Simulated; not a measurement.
# Geometry relaxation of Pt (part 1 of 2)

System: Pt (P6₃/mmc, 2 atoms in the cell).
Method: DFT, PBEsol, PAW with the program's default frozen-core files, scalar-relativistic, no spin polarisation.

Its volume is 0.60 times that of the source entry. It belongs to a series of runs on one base structure; here: shape and atoms relaxed at 0.6 of the volume. Figures and captions count atoms from 1; the log counts them from 0 in places.

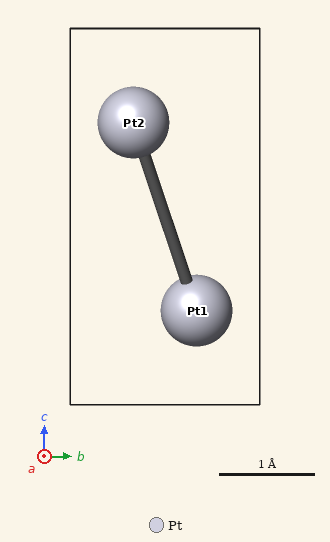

*The input geometry (ball-and-stick view of the cell of the calculation, along the a axis; atoms are numbered from 1 in the order of the input). An atom can appear more than once, as a periodic image.*

Near neighbours in the periodic cell (some may lie outside the picture): Pt has 12 Pt at 2.30 to 2.38 Å.

**Input**
```yaml
crystal:
  lattice:
    - [2.3014804592, 0.0, 0.0]
    - [-1.1507402296, 1.993140544, 0.0]
    - [0.0, 0.0, 3.9596123273]
  atoms:
    - { symbol: Pt, position: [0.3333333333, 0.6666666667, 0.25] }
    - { symbol: Pt, position: [0.6666666667, 0.3333333333, 0.75] }
kpoints:
  mp_grid: { grid: [17, 17, 10] }
scf:
  occupations: { method: fermi_dirac, width: 0.05 }
hamiltonian:
  xc: pbesol
  pseudopotentials: { kind: paw }
output:
  forces: true
  stress: true
  write_density: true
  write_potential: true
  elf: true
  volumetric_format: npy
relax:
  f_tol: 0.005
  max_steps: 30
  cell: { stress_tol: 0.35, fix: [volume] }
```

Hardware: 1 thread of Arm Neoverse V1, 112 GiB of memory available, shared host.

Launched with:
```bash
dft run input.yaml --threads 1 --pin off --max-ram 2048MiB --backend cpu --events-out ev --progress --plain --runs-dir out
```

**The program's output**
```
Engine: dft, aarch64-unknown-linux-gnu
Pseudopotentials: kind: paw
Pseudopotential: Pt, paw, valence charge 18, recommended cutoff 420 eV (normal), Pt.paw
Functional definition: PBEsol
  exchange = pbesol_x
  correlation = pbesol_c
Crystal: 2 atoms, lattice volume = 18.163 Å³
Basis set: ecut = 420 eV, 361 PW (Γ), exchange–correlation on 32×32×54 points (8 copies of the dense FFT grid, shifted against one another)
Bands: 22, of which v1, the nominal top of the filled ones, is band 18 counted from 1 (17 counted from 0)
Symmetry: 24 space group operations
Space group: P63/mmc (ITA 194), of the structure as read, at distance tolerance 2.6e-5 Å
k-points: 198 of 2890
Non-local potential: Pt, projectors of the file, l = 0: 3, l = 1: 2, l = 2: 2, l = 3: 1
PAW form: soft (Blöchl's): semilocal exchange-correlation on the pseudo side does not see the compensation charge
PAW frozen core: Pt, regenerated for the run's functional, and the local potential with it (the file was generated under x = pbe(κ = 0.804, μ = 0.2195149727645171), c = pbe(β = 0.06672455060314922))
PAW one-centre angular grid: Pt, 590 points (default); XC on 64 Gauss nodes
Initial density: superposition of atomic densities (neutral atoms: chi_scale 0, normalization atom), corrected by the library's trained network
Initial wavefunctions: pseudopotential atomic-orbital guess
Functional: x = pbesol(κ = 0.804, μ = 0.12345679012345678), c = pbesol(β = 0.046)
SCF iter   1: F=—  HF=-24755.397920 eV  |F-HF|=—  |Δ(HF+E_count)|=         —  Δρ=1.63e-2  dr2=1.96e-2  ethr=1.77e-3  ⟨swp⟩=5.8  Hψ=20333  notcnv=0
preconditioner: auto → none  [metal: Δε(μ)=0.011 eV  Ē_g=15.955 eV  σ=0.050 eV  W_gap=0.05  n_scr=2 (ndim 8)  ℏωp=39.0 eV  f_vac=0.000  D(μ)=2.03/eV (n_scr^D=34)  sad-step TF]
SCF iter   2: F=—  HF=-24755.382337 eV  |F-HF|=—  |Δ(HF+E_count)|=   1.56e-2  Δρ=8.46e-3  dr2=5.71e-3  ethr=5.44e-5  ⟨swp⟩=1.7  Hψ=6417  notcnv=0
SCF iter   3: F=—  HF=-24755.378927 eV  |F-HF|=—  |Δ(HF+E_count)|=   3.41e-3  Δρ=7.03e-4  dr2=2.24e-5  ethr=1.59e-5  ⟨swp⟩=2.8  Hψ=8619  notcnv=0
SCF iter   4: F=—  HF=-24755.378936 eV  |F-HF|=—  |Δ(HF+E_count)|=   9.09e-6  Δρ=1.83e-4  dr2=4.04e-6  ethr=6.21e-8  ⟨swp⟩=2.2  Hψ=8233  notcnv=0
iter 5 did not close the SCF: its close was put off for the readings that it lacked (scf_convergence_deferred on its scf_iter line)
SCF iter   5: F=-24755.378935 eV  HF=-24755.378935 eV  |F-HF|=1.30e-8  |Δ(HF+E_count)|=   1.32e-6  Δρ=2.88e-5  dr2=2.83e-8  ethr=1.12e-8  ⟨swp⟩=2.0  Hψ=7105  notcnv=0
SCF iter   6: F=-24755.378935 eV  HF=-24755.378935 eV  |F-HF|=1.93e-10  |Δ(HF+E_count)|=   1.85e-8  Δρ=1.76e-6  dr2=2.71e-10  ethr=7.87e-11  ⟨swp⟩=6.4  Hψ=26706  notcnv=0
SCF 1 converged in 6 iterations: F = -24755.378935 eV  dr2 = 2.71e-10
  greatest PAW one-centre occupation: 1.001 electrons in one spin orbital (limit 2), on the Pt atom at site 1 (counted from 0), in its partial waves of l = 1
relax step   1: F+E_penalty+E_count = -24755.37893505 eV  Δ(F+E_penalty+E_count) = +0.000e0 eV  max|allowed force component| = 3.007e-17 eV/Å  Δτ_max = 0.0000 Å  P = +531.538 GPa  Ω = 18.163 Å³  fix = [volume]  reactions: volume +531.538 GPa  (6 SCF iters, accepted)
Initial density: handed on by an earlier stage of this run
Initial wavefunctions: those handed on with the density
iter 1 solved again at ethr=9.18e-6 eV; its pass at ethr=3.10e-3 eV (dr2=3.31e-3 eV) is discarded
SCF iter   1: F=—  HF=-24755.422052 eV  |F-HF|=—  |Δ(HF+E_count)|=         —  Δρ=8.57e-3  dr2=2.84e-3  ethr=9.18e-6  ⟨swp⟩=2.4  Hψ=25377  notcnv=0
preconditioner: auto → none  [metal: Δε(μ)=0.005 eV  Ē_g=15.895 eV  σ=0.050 eV  W_gap=0.03  n_scr=2 (ndim 8)  ℏωp=39.0 eV  f_vac=0.000  D(μ)=2.06/eV (n_scr^D=34)]
SCF iter   2: F=—  HF=-24755.421306 eV  |F-HF|=—  |Δ(HF+E_count)|=   7.46e-4  Δρ=3.64e-3  dr2=3.70e-4  ethr=7.88e-6  ⟨swp⟩=1.6  Hψ=5624  notcnv=0
SCF iter   3: F=—  HF=-24755.421261 eV  |F-HF|=—  |Δ(HF+E_count)|=   4.57e-5  Δρ=5.14e-4  dr2=6.04e-6  ethr=1.03e-6  ⟨swp⟩=1.8  Hψ=6436  notcnv=0
SCF iter   4: F=—  HF=-24755.421267 eV  |F-HF|=—  |Δ(HF+E_count)|=   5.96e-6  Δρ=2.75e-5  dr2=4.29e-8  ethr=1.68e-8  ⟨swp⟩=1.8  Hψ=5446  notcnv=0
iter 5 did not close the SCF: its close was put off for the readings that it lacked (scf_convergence_deferred on its scf_iter line)
SCF iter   5: F=-24755.421267 eV  HF=-24755.421267 eV  |F-HF|=1.68e-9  |Δ(HF+E_count)|=   5.57e-9  Δρ=6.96e-6  dr2=3.60e-9  ethr=1.19e-10  ⟨swp⟩=2.2  Hψ=7985  notcnv=0
SCF iter   6: F=-24755.421267 eV  HF=-24755.421267 eV  |F-HF|=0.00e0  |Δ(HF+E_count)|=  5.82e-10  Δρ=9.50e-7  dr2=3.08e-11  ethr=1.00e-11  ⟨swp⟩=5.6  Hψ=25024  notcnv=0
SCF 2 converged in 6 iterations: F = -24755.421267 eV  dr2 = 3.08e-11
relax step   2: F+E_penalty+E_count = -24755.42126662 eV  Δ(F+E_penalty+E_count) = -4.233e-2 eV  max|allowed force component| = 1.573e-16 eV/Å  Δτ_max = 0.0000 Å  P = +529.666 GPa  Ω = 18.163 Å³  energy of the carried Pulay correction = -2.929e-5 eV  fix = [volume]  reactions: volume +529.666 GPa  (6 SCF iters, dr2 threshold 2.00e-7 eV, accepted)
iter 1 solved again at ethr=8.95e-7 eV; its pass at ethr=3.10e-3 eV (dr2=3.22e-4 eV) is discarded
SCF iter   1: F=—  HF=-24755.431919 eV  |F-HF|=—  |Δ(HF+E_count)|=         —  Δρ=2.91e-3  dr2=3.09e-4  ethr=8.95e-7  ⟨swp⟩=2.3  Hψ=25451  notcnv=0
preconditioner: auto → none  [metal: Δε(μ)=0.009 eV  Ē_g=15.908 eV  σ=0.050 eV  W_gap=0.05  n_scr=2 (ndim 8)  ℏωp=39.0 eV  f_vac=0.000  D(μ)=1.85/eV (n_scr^D=22)]
SCF iter   2: F=—  HF=-24755.431831 eV  |F-HF|=—  |Δ(HF+E_count)|=   8.76e-5  Δρ=1.27e-3  dr2=4.45e-5  ethr=8.59e-7  ⟨swp⟩=1.1  Hψ=4478  notcnv=0
SCF iter   3: F=—  HF=-24755.431823 eV  |F-HF|=—  |Δ(HF+E_count)|=   8.52e-6  Δρ=1.46e-4  dr2=5.30e-7  ethr=1.24e-7  ⟨swp⟩=2.1  Hψ=7577  notcnv=0
iter 4 did not close the SCF: its close was put off for the readings that it lacked (scf_convergence_deferred on its scf_iter line)
SCF iter   4: F=-24755.431823 eV  HF=-24755.431823 eV  |F-HF|=7.98e-9  |Δ(HF+E_count)|=   4.81e-8  Δρ=1.36e-5  dr2=1.49e-8  ethr=1.47e-9  ⟨swp⟩=2.7  Hψ=7523  notcnv=0
iter 5 did not close the SCF: its close was put off for the readings that it lacked (scf_convergence_deferred on its scf_iter line)
SCF iter   5: F=-24755.431823 eV  HF=-24755.431823 eV  |F-HF|=1.53e-10  |Δ(HF+E_count)|=   3.82e-9  Δρ=3.43e-6  dr2=5.34e-10  ethr=4.15e-11  ⟨swp⟩=2.7  Hψ=7878  notcnv=0
SCF iter   6: F=-24755.431823 eV  HF=-24755.431823 eV  |F-HF|=1.82e-11  |Δ(HF+E_count)|=  2.07e-10  Δρ=5.36e-7  dr2=2.05e-11  ethr=1.48e-12  ⟨swp⟩=5.1  Hψ=23309  notcnv=0
SCF 3 converged in 6 iterations: F = -24755.431823 eV  dr2 = 2.05e-11
relax step   3: F+E_penalty+E_count = -24755.43182279 eV  Δ(F+E_penalty+E_count) = -1.056e-2 eV  max|allowed force component| = 1.480e-16 eV/Å  Δτ_max = 0.0000 Å  P = +529.724 GPa  Ω = 18.163 Å³  energy of the carried Pulay correction = -2.067e-5 eV  fix = [volume]  reactions: volume +529.724 GPa  (6 SCF iters, dr2 threshold 2.00e-7 eV, accepted)
iter 1 solved again at ethr=5.90e-9 eV; its pass at ethr=3.10e-3 eV (dr2=2.12e-6 eV) is discarded
SCF iter   1: F=—  HF=-24755.431868 eV  |F-HF|=—  |Δ(HF+E_count)|=         —  Δρ=1.82e-4  dr2=1.17e-6  ethr=5.90e-9  ⟨swp⟩=3.1  Hψ=23751  notcnv=0
preconditioner: auto → none  [metal: Δε(μ)=0.007 eV  Ē_g=15.908 eV  σ=0.050 eV  W_gap=0.04  n_scr=2 (ndim 8)  ℏωp=39.0 eV  f_vac=0.000  D(μ)=1.85/eV (n_scr^D=22)]
iter 2 did not close the SCF: its close was put off for the readings that it lacked (scf_convergence_deferred on its scf_iter line)
SCF iter   2: F=-24755.431869 eV  HF=-24755.431869 eV  |F-HF|=3.68e-8  |Δ(HF+E_count)|=   6.77e-7  Δρ=8.09e-5  dr2=1.78e-7  ethr=3.26e-9  ⟨swp⟩=1.1  Hψ=4377  notcnv=0
iter 3 did not close the SCF: its close was put off for the readings that it lacked (scf_convergence_deferred on its scf_iter line)
SCF iter   3: F=-24755.431869 eV  HF=-24755.431869 eV  |F-HF|=2.15e-10  |Δ(HF+E_count)|=   2.17e-8  Δρ=8.70e-6  dr2=1.94e-9  ethr=4.95e-10  ⟨swp⟩=2.1  Hψ=7472  notcnv=0
iter 4 did not close the SCF: its close was put off for the readings that it lacked (scf_convergence_deferred on its scf_iter line)
SCF iter   4: F=-24755.431869 eV  HF=-24755.431869 eV  |F-HF|=4.37e-11  |Δ(HF+E_count)|=  3.13e-10  Δρ=9.35e-7  dr2=7.44e-11  ethr=5.38e-12  ⟨swp⟩=2.6  Hψ=7268  notcnv=0
iter 5 did not close the SCF: its close was put off for the readings that it lacked (scf_convergence_deferred on its scf_iter line)
SCF iter   5: F=-24755.431869 eV  HF=-24755.431869 eV  |F-HF|=1.09e-11  |Δ(HF+E_count)|=  2.18e-11  Δρ=2.32e-7  dr2=2.48e-12  ethr=1.00e-12  ⟨swp⟩=1.5  Hψ=5121  notcnv=0
SCF iter   6: F=-24755.431869 eV  HF=-24755.431869 eV  |F-HF|=3.64e-12  |Δ(HF+E_count)|=  1.46e-11  Δρ=4.70e-8  dr2=1.71e-13  ethr=1.00e-12  ⟨swp⟩=4.6  Hψ=18959  notcnv=0
SCF 4 converged in 6 iterations: F = -24755.431869 eV  dr2 = 1.71e-13
relax step   4: F+E_penalty+E_count = -24755.43186888 eV  Δ(F+E_penalty+E_count) = -4.610e-5 eV  max|allowed force component| = 8.327e-17 eV/Å  Δτ_max = 0.0000 Å  P = +529.744 GPa  Ω = 18.163 Å³  energy of the carried Pulay correction = -2.004e-5 eV  fix = [volume]  reactions: volume +529.744 GPa  (6 SCF iters, dr2 threshold 2.00e-7 eV, accepted)
Initial wavefunctions: pseudopotential atomic-orbital guess (no wavefunctions were taken with the density)
iter 1 solved again at ethr=1.25e-8 eV; its pass at ethr=3.10e-3 eV (dr2=4.50e-6 eV) is discarded
SCF iter   1: F=—  HF=-24755.431908 eV  |F-HF|=—  |Δ(HF+E_count)|=         —  Δρ=7.10e-5  dr2=1.24e-7  ethr=1.25e-8  ⟨swp⟩=4.7  Hψ=33849  notcnv=0
SCF iter   2: F=—  HF=-24755.431907 eV  |F-HF|=—  |Δ(HF+E_count)|=   2.15e-7  Δρ=3.21e-5  dr2=2.12e-8  ethr=3.45e-10  ⟨swp⟩=2.1  Hψ=6141  notcnv=0
iter 3 did not close the SCF: its close was put off for the readings that it lacked (scf_convergence_deferred on its scf_iter line)
SCF iter   3: F=-24755.431907 eV  HF=-24755.431907 eV  |F-HF|=6.66e-10  |Δ(HF+E_count)|=   2.33e-8  Δρ=4.22e-6  dr2=3.35e-10  ethr=5.88e-11  ⟨swp⟩=2.3  Hψ=7863  notcnv=0
iter 4 did not close the SCF: its close was put off for the readings that it lacked (scf_convergence_deferred on its scf_iter line)
SCF iter   4: F=-24755.431907 eV  HF=-24755.431907 eV  |F-HF|=1.82e-11  |Δ(HF+E_count)|=  6.88e-10  Δρ=3.86e-7  dr2=7.77e-12  ethr=1.00e-12  ⟨swp⟩=2.4  Hψ=6312  notcnv=0
iter 5 did not close the SCF: its close was put off for the readings that it lacked (scf_convergence_deferred on its scf_iter line)
SCF iter   5: F=-24755.431907 eV  HF=-24755.431907 eV  |F-HF|=7.28e-12  |Δ(HF+E_count)|=  7.28e-12  Δρ=6.83e-8  dr2=4.14e-13  ethr=1.00e-12  ⟨swp⟩=1.0  Hψ=4356  notcnv=0
iter 6 did not close the SCF: its close was put off for the readings that it lacked (scf_convergence_deferred on its scf_iter line)
SCF iter   6: F=-24755.431907 eV  HF=-24755.431907 eV  |F-HF|=7.28e-12  |Δ(HF+E_count)|=    0.00e0  Δρ=7.47e-9  dr2=4.29e-15  ethr=1.00e-12  ⟨swp⟩=1.0  Hψ=4356  notcnv=0
SCF iter   7: F=-24755.431907 eV  HF=-24755.431907 eV  |F-HF|=1.09e-11  |Δ(HF+E_count)|=  3.64e-12  Δρ=3.83e-9  dr2=1.80e-15  ethr=1.00e-12  ⟨swp⟩=3.6  Hψ=15386  notcnv=0
SCF 5 converged in 7 iterations: F = -24755.431907 eV  dr2 = 1.80e-15
relax step   5: F+E_penalty+E_count = -24755.43190737 eV  Δ(F+E_penalty+E_count) = -3.849e-5 eV  max|allowed force component| = 7.401e-17 eV/Å  Δτ_max = 0.0000 Å  P = +529.744 GPa  Ω = 18.163 Å³  fix = [volume]  reactions: volume +529.744 GPa  stress off target by 8.07e-2 GPa on what of the cell is left free  SCF on the basis re-selected at this cell (its energy is not comparable with the rows above)  (7 SCF iters)
```

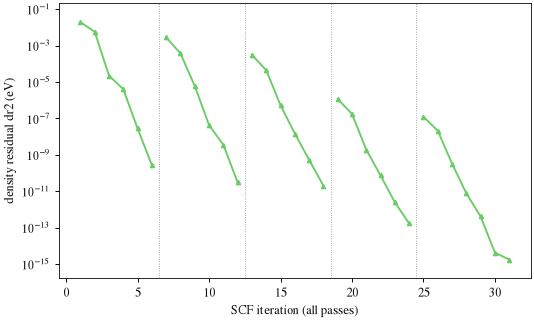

*Convergence of the self-consistent field: density residual dr2 against the SCF iteration. The dotted lines part the SCF passes of the relaxation: geometry steps, rejected trials and re-solves on a re-selected basis.*

The 5 passes take 6 to 7 iterations each, 31 in all.

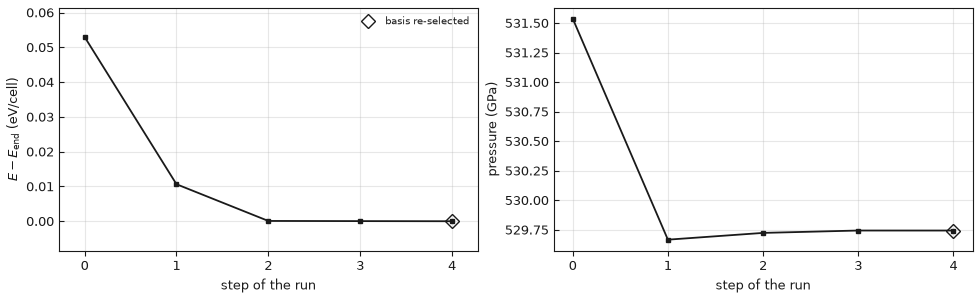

*Progress of the relaxation, step by step (the first geometry is step 0 here and step 1 in the log).*

Cost: the run behind this (2 atoms in its input) took 24 s on one thread of Arm Neoverse V1. The machine was shared, and the program was a development build.
